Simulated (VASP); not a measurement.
# Fluorine on Cu(100), by site

One fluorine atom for every 4 surface atoms of Cu(100), relaxed over three sites of a slab four layers thick. Calculated in VASP with the RPBE functional (a plane-wave cutoff of 440 eV and 5 × 5 × 1 k-points). The lines show the states on the fluorine atom, the grey areas the mean over the Cu atoms of the surface layer.

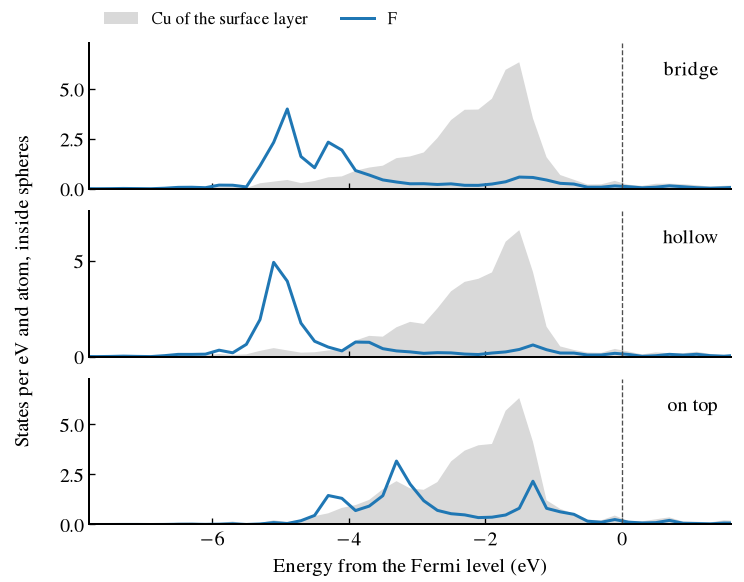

| site | energy above the lowest (eV) | shortest F–Cu distance (Å) | centre of the F states from −8 to 0 eV (eV) |
| --- | --- | --- | --- |
| bridge | 0.00 | 2.00 | −4.0 |
| hollow | 0.10 | 2.27 | −4.3 |
| on top | 0.42 | 1.85 | −2.8 |

Of these sites the bridge site has the lowest energy, 0.10 eV below the next, hollow. The centre of the fluorine states between −8 and 0 eV moves from −4.3 eV (hollow) to −2.8 eV (on top).

Wall times of the underlying runs (VASP, SCF, RPBE, Cu16F, 17 atoms, k-mesh 5×5×1, cutoff 440 eV): 3 runs, 37 to 71 s each, on 4 MPI ranks of AMD EPYC 9R45 (Zen 5), shared host.
